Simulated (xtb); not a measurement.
**C2H2NSe− (SMILES N#CC[Se-]) at GFN0-xTB**

Aim: the energy change on altering one bond length of C2H2NSe− at GFN0-xTB, from 2 runs. 

The calculation is run with xtb 6.7.1.

4 further runs of the same task are left out: 4 set aside as unsound or not needed.

## (1) The system as given

C2H2NSe− has 6 atoms, charge -1, and is taken as a singlet. As SMILES, `N#CC[Se-]`. Geometry: a GFN2-xTB relaxation, a rough one for these elements and not checked as a minimum.

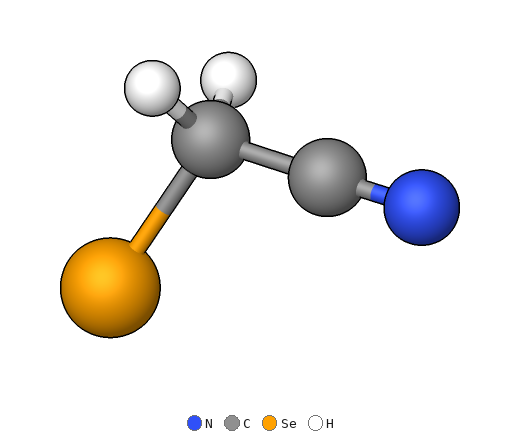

The structure, seen from a chosen angle (nitrogen blue, carbon grey, selenium orange, hydrogen white).

## (2) Energy and gradient at GFN0-xTB

struc.tmol

```
$coord
      0.798976205492     -3.708020601741      1.493639528904  n
      0.487417059325     -1.691852902116      0.756400675904  c
      0.117616553997      0.810938171861     -0.147776582946  c
     -3.032084464223      1.097836392101     -2.151302014796  se
      1.675657949228      1.363588577007     -1.385074763044  h
     -0.047583303818      2.127529260149      1.434132053240  h
$end
```

The run is started by

```console
$ xtb struc.tmol --gfn 0 --chrg -1 --grad | tee out.txt
```

The program printed:

```text
* xtb version 6.7.1
[...]
          :  # basis functions                  26          :
[...]
          :  # electrons                        22          :
[...]
 Zeroth order Hamiltonian       ...        0 min,  0.000 sec ( 12.611%)
[...]
         ::                     SUMMARY                     ::
         :::::::::::::::::::::::::::::::::::::::::::::::::::::
         :: total energy             -12.997349397166 Eh    ::
         :: gradient norm              0.023203614448 Eh/a0 ::
         :: HOMO-LUMO gap              3.486978994688 eV    ::
         ::.................................................::
         :: H0 energy                -11.890325986401 Eh    ::
         :: repulsion energy           0.160591566499 Eh    ::
         :: electrostat energy        -1.255513300268 Eh    ::
         :: -> Gsolv                   0.000000000000 Eh    ::
         ::    -> Gsasa                0.000000000000 Eh    ::
         ::    -> Gshift               0.000000000000 Eh    ::
         :: dispersion energy         -0.001554971373 Eh    ::
         :: short-range corr.         -0.010546705624 Eh    ::
         :: add. restraining           0.000000000000 Eh    ::
         :: total charge              -1.000000000000 e     ::
         :::::::::::::::::::::::::::::::::::::::::::::::::::::
[...]
        11        2.0000           -0.3978310             -10.8255 (HOMO)
        12                         -0.2696869              -7.3386 (LUMO)
[...]
     #   Z          covCN         q      C6AA      α(0)
     1   7 n        0.911    -0.909    48.415    10.072
     2   6 c        1.948     0.409    22.727     7.690
     3   6 c        3.791    -0.065    24.348     7.113
     4  34 se       1.021    -0.479   241.403    27.242
     5   1 h        0.924     0.023     2.694     2.567
     6   1 h        0.924     0.023     2.694     2.567
[...]
     #   Z sym  total        # sym  WBO       # sym  WBO       # sym  WBO
 ---------------------------------------------------------------------------
     1   7 n    2.849 --     2 c    2.692
     2   6 c    3.817 --     1 n    2.692     3 c    1.067
     3   6 c    3.975 --     2 c    1.067     4 se   0.972     6 h    0.942
                             5 h    0.942
     4  34 se   1.097 --     3 c    0.972
     5   1 h    0.987 --     3 c    0.942
     6   1 h    0.987 --     3 c    0.942
 ---------------------------------------------------------------------------
[...]
          | TOTAL ENERGY              -12.997349397166 Eh   |
          | GRADIENT NORM               0.023203614448 Eh/α |
          | HOMO-LUMO GAP               3.486978994688 eV   |
           -------------------------------------------------
[...]
```

Standard error:

```text
normal termination of xtb
```

It took 0.056 s on 1 thread of AMD EPYC 7R13 (Zen 3), shared host.

## (3) The distorted shape

.CHRG

```
-1
```

.UHF

```
0
```

struc.xyz

```xyz
6
start
N      0.49273600    -2.51956700     0.12071300
C      0.32786600    -1.45265700    -0.26941700
C      0.13217600    -0.12823700    -0.74788700
Se    -1.53457400     0.02358300    -1.80810700
H      0.95665600     0.16421300    -1.40263700
H     -0.02518000     1.12584000     0.75891000
```

The run is started by

```console
$ xtb --grad --gfn 0 --json -- struc.xyz > run.log
```

The program printed:

```text
* xtb version 6.7.1
[...]
          :  # basis functions                  26          :
[...]
          :  # electrons                        22          :
[...]
 Zeroth order Hamiltonian       ...        0 min,  0.000 sec ( 12.445%)
[...]
         ::                     SUMMARY                     ::
         :::::::::::::::::::::::::::::::::::::::::::::::::::::
         :: total energy             -12.907375730559 Eh    ::
         :: gradient norm              0.059270451657 Eh/a0 ::
         :: HOMO-LUMO gap              1.378645414678 eV    ::
         ::.................................................::
         :: H0 energy                -11.779212164087 Eh    ::
         :: repulsion energy           0.142006941706 Eh    ::
         :: electrostat energy        -1.257764198856 Eh    ::
         :: -> Gsolv                   0.000000000000 Eh    ::
         ::    -> Gsasa                0.000000000000 Eh    ::
         ::    -> Gshift               0.000000000000 Eh    ::
         :: dispersion energy         -0.001859602149 Eh    ::
         :: short-range corr.         -0.010546707173 Eh    ::
         :: add. restraining           0.000000000000 Eh    ::
         :: total charge              -1.000000000000 e     ::
         :::::::::::::::::::::::::::::::::::::::::::::::::::::
[...]
        11        2.0000           -0.3994655             -10.8700 (HOMO)
        12                         -0.3488012              -9.4914 (LUMO)
[...]
     #   Z          covCN         q      C6AA      α(0)
     1   7 N        0.911    -0.910    48.459    10.077
     2   6 C        1.948     0.466    21.735     7.520
     3   6 C        2.867    -0.137    33.221     9.418
     4  34 Se       1.020    -0.437   239.910    27.157
     5   1 H        0.924     0.062     2.179     2.309
     6   1 H        0.000    -0.044     9.827     5.732
[...]
     #   Z sym  total        # sym  WBO       # sym  WBO       # sym  WBO
 ---------------------------------------------------------------------------
     1   7 N    2.889 --     2 C    2.678
     2   6 C    3.836 --     1 N    2.678     3 C    1.094
     3   6 C    3.871 --     4 Se   1.222     2 C    1.094     5 H    0.951
                             6 H    0.553
     4  34 Se   1.527 --     3 C    1.222     6 H    0.156
     5   1 H    0.998 --     3 C    0.951
     6   1 H    0.775 --     3 C    0.553     4 Se   0.156
 ---------------------------------------------------------------------------
[...]
          | TOTAL ENERGY              -12.907375730559 Eh   |
          | GRADIENT NORM               0.059270451657 Eh/α |
          | HOMO-LUMO GAP               1.378645414678 eV   |
           -------------------------------------------------
[...]
```

Standard error:

```text
normal termination of xtb
```

Run time: 0.043 s. Hardware: 1 thread of AMD EPYC 7R13 (Zen 3), shared host.

## (4) What came out

At GFN0-xTB:

```
                                                         quantity         value
                                        first shape: total energy  -12.99735 Eh
                                         first shape: HOMO energy     -10.83 eV
                                         first shape: LUMO energy      -7.34 eV
                                       first shape: HOMO–LUMO gap       3.49 eV
                                   first shape: dispersion energy  -4.08 kJ/mol
                            first shape: largest force on an atom    0.737 eV/Å
                      first shape: mean polarisability (D4 model)    57.3 bohr³
                                    distorted shape: total energy  -12.90738 Eh
                                     distorted shape: HOMO energy     -10.87 eV
                                     distorted shape: LUMO energy      -9.49 eV
                                   distorted shape: HOMO–LUMO gap       1.38 eV
                               distorted shape: dispersion energy  -4.88 kJ/mol
                        distorted shape: largest force on an atom    1.899 eV/Å
                  distorted shape: mean polarisability (D4 model)    62.2 bohr³
energy change with the C3–H6 bond stretched from 1.093 to 1.967 Å      2.448 eV
```

With the C3–H6 bond stretched from 1.093 to 1.967 Å the energy rises by 2.45 eV (56 kcal/mol). The first shape isn't relaxed at this level, so the change isn't measured from a minimum. The largest force (first shape) is 0.74 eV/Å: the shape isn't a stationary point for this species at this level.
